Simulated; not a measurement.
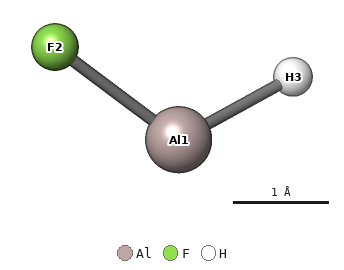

Figure 1. The starting structure (ball-and-stick view, seen at a tilt; atoms are numbered from 1 in the order of the input). Sticks mark near contacts. Bond lengths as drawn: Al–F 1.66 Å and Al–H 1.58 Å.

Geometry relaxation of AlHF

AlHF, multiplicity 2, computed with r2SCAN/def2-SVP, UKS.

Figures and captions count atoms from 1; the log counts them from 0 in places.

## The input
```yaml
crystal:
  periodic: [false, false, false]
  atoms:
    - {symbol: Al, position_ang: [-0.411500, 0.301600, -1.162100]}
    - {symbol: F, position_ang: [-1.152700, 1.713100, -0.697800]}
    - {symbol: H, position_ang: [-0.499600, -0.078200, -2.693300]}
basis:
  gaussian: {orbitals: def2-SVP}
hamiltonian: {xc: {name: r2SCAN}}
relax: {}
magnetization: {spin_polarized: true, initial_magnetization: 1}
```

Run on 1 thread of Arm Neoverse V1, 24 GiB of memory available, shared host.

Launched with:
```bash
dft run in.yaml --threads 1 --pin off --max-ram 3480MiB --events-out events.jsonl --progress --plain --runs-dir runs
```

## Output
```
The last accepted step is kept in runs//last_step.txt (removed where the run ends without a failure and the disk answers)
Functional definition: r2SCAN
  name "r2SCAN"
  parameter k0 = 0.174
  parameter k1 = 0.065
  parameter a1 = 4.9479
  exchange = r2scan_x(k0 = k0, k1 = k1, a1 = a1)
  correlation = r2scan_c
399 factors; their error is unknown
mean field evaluation 1: about -9321.9002 eV, gradient 2.6e1 eV
mean field evaluation 2: about -9306.8284 eV, gradient 7.1e1 eV
mean field evaluation 4: about -9324.2559 eV, gradient 1.5e0 eV
mean field evaluation 8: about -9324.2519 eV, gradient 1.6e-2 eV
mean field -9324.25193039 eV, -342.6599382370 hartree, gradient 8.7e-5 eV, S^2 0.753597; 0 other end points of the search recorded, 0 dependent functions left out
the calculation of the forces begins
reference -9324.25194377 eV, -342.6599387287 hartree; 12, 11 occupied and 25, 26 virtual orbitals, 399 factors
relax step   1: F+E_penalty+E_count = -9324.25193039 eV  Δ(F+E_penalty+E_count) = +0.000e0 eV  max|allowed force component| = 3.947e-1 eV/Å  Δτ_max = 0.0000 Å  (27 SCF iters, accepted)
these checks for a lower state are left out or cut short: starts, cluster_reference, orbital_swaps, neighbouring_geometries, increment
399 factors; their error is unknown
mean field evaluation 16: about -9324.2831 eV, gradient 2.0e-3 eV
mean field -9324.25974906 eV, -342.6602255675 hartree, gradient 1.1e-5 eV, S^2 0.753919; 0 other end points of the search recorded, 0 dependent functions left out
the calculation of the forces begins
reference -9324.25976237 eV, -342.6602260567 hartree; 12, 11 occupied and 25, 26 virtual orbitals, 399 factors
relax step   2: F+E_penalty+E_count = -9324.25974906 eV  Δ(F+E_penalty+E_count) = -7.819e-3 eV  max|allowed force component| = 1.795e-1 eV/Å  Δτ_max = 0.0140 Å  (32 SCF iters, accepted)
these checks for a lower state are left out or cut short: starts, cluster_reference, orbital_swaps, neighbouring_geometries, increment
399 factors; their error is unknown
mean field -9324.26083059 eV, -342.6602653130 hartree, gradient 1.2e-5 eV, S^2 0.754039; 0 other end points of the search recorded, 0 dependent functions left out
the calculation of the forces begins
reference -9324.26084386 eV, -342.6602658010 hartree; 12, 11 occupied and 25, 26 virtual orbitals, 399 factors
relax step   3: F+E_penalty+E_count = -9324.26083059 eV  Δ(F+E_penalty+E_count) = -1.082e-3 eV  max|allowed force component| = 2.712e-2 eV/Å  Δτ_max = 0.0059 Å  (32 SCF iters, accepted)
these checks for a lower state are left out or cut short: starts, cluster_reference, orbital_swaps, neighbouring_geometries, increment
399 factors; their error is unknown
mean field evaluation 32: about -9324.2608 eV, gradient 5.2e-2 eV
mean field -9324.26084513 eV, -342.6602658476 hartree, gradient 5.3e-5 eV, S^2 0.754037; 0 other end points of the search recorded, 0 dependent functions left out
the calculation of the forces begins
reference -9324.26085841 eV, -342.6602663354 hartree; 12, 11 occupied and 25, 26 virtual orbitals, 399 factors
relax step   4: F+E_penalty+E_count = -9324.26084513 eV  Δ(F+E_penalty+E_count) = -1.455e-5 eV  max|allowed force component| = 8.759e-3 eV/Å  Δτ_max = 0.0009 Å  (22 SCF iters, accepted)
```

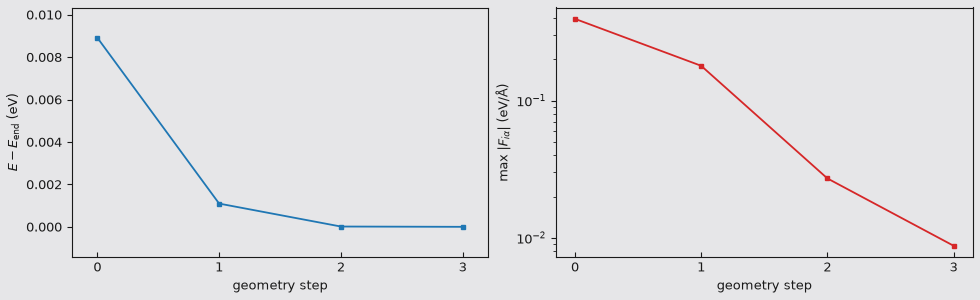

Figure 2. Progress of the relaxation, step by step (the first geometry is step 0 here and step 1 in the log).

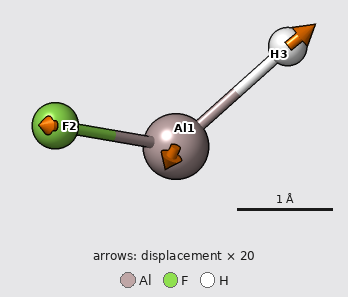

Figure 3. The starting structure with the displacements as orange arrows, magnified 20 times (ball-and-stick view, seen at a tilt). The two geometries are laid on each other by the best rigid fit. The atom that moves furthest after the best rigid fit is H3 (0.019 Å). Largest moves by element: H 0.019 Å, Al 0.015 Å, F 0.011 Å. Among the contacts that change: Al1–H3 1.580 → 1.613 Å, Al1–F2 1.661 → 1.673 Å. The energy falls by 0.009 eV in 3 geometry steps. Largest force component: 0.39 eV/Å at the start, 0.0088 eV/Å at the end. (Atoms are counted from 1 in the order of the input.)

```
399 factors; their error is unknown
mean field -9324.26084513 eV, -342.6602658476 hartree, gradient 5.3e-5 eV, S^2 0.754037; 1 other end points of the search recorded, 0 dependent functions left out
the calculation of the forces begins
reference -9324.26085841 eV, -342.6602663354 hartree; 12, 11 occupied and 25, 26 virtual orbitals, 399 factors
Total energy: -9324.26085841 eV, -342.6602663354 hartree
Atom 0 at    -0.406496     0.298032    -1.147965 Å, force    -0.004928     0.008759     0.001274 eV/Å
Atom 1 at    -1.157406     1.722574    -0.693370 Å, force     0.004107    -0.007175    -0.000702 eV/Å
Atom 2 at    -0.499898    -0.084106    -2.711865 Å, force     0.000821    -0.001584    -0.000573 eV/Å
Dipole moment:     0.162284    -0.268831     0.014847 e Å
```

## Trajectory as extended XYZ (Å, eV, eV/Å), 4 frames, from step=1 to step=4
```
3
Properties=species:S:1:pos:R:3:forces:R:3 step=1 energy=-9324.25193
Al   -0.4115    0.3016   -1.1621    0.2042  -0.2394   0.3051
F    -1.1527    1.7131   -0.6978   -0.1725   0.3222   0.0896
H    -0.4996   -0.0782   -2.6933   -0.0317  -0.0828  -0.3947
3
Properties=species:S:1:pos:R:3:forces:R:3 step=2 energy=-9324.25975
Al   -0.4084    0.3003   -1.1506    0.1010  -0.1592   0.0330
F    -1.1553    1.7181   -0.6958   -0.0949   0.1795   0.0559
H    -0.5002   -0.0819   -2.7068   -0.0061  -0.0203  -0.0889
3
Properties=species:S:1:pos:R:3:forces:R:3 step=3 energy=-9324.26083
Al   -0.4070    0.2988   -1.1479    0.0135  -0.0271  -0.0126
F    -1.1571    1.7221   -0.6932   -0.0137   0.0258   0.0081
H    -0.4997   -0.0845   -2.7121    0.0002   0.0013   0.0046
3
Properties=species:S:1:pos:R:3:forces:R:3 step=4 energy=-9324.26085
Al   -0.4065    0.2980   -1.1480   -0.0049   0.0088   0.0013
F    -1.1574    1.7226   -0.6934    0.0041  -0.0072  -0.0007
H    -0.4999   -0.0841   -2.7119    0.0008  -0.0016  -0.0006
```

## Key numbers

| quantity | value |
| --- | --- |
| outcome | converged |
| total energy | −342.660266 hartree |
| basis functions | 37 |
| largest force | 0.010 eV/Å |
| ⟨S²⟩ | 0.754 |
| SCF solution under orbital rotations | stable |
| dipole moment | 1.51 D |
| wall time | 9 s |
| peak memory | 0.13 GiB |
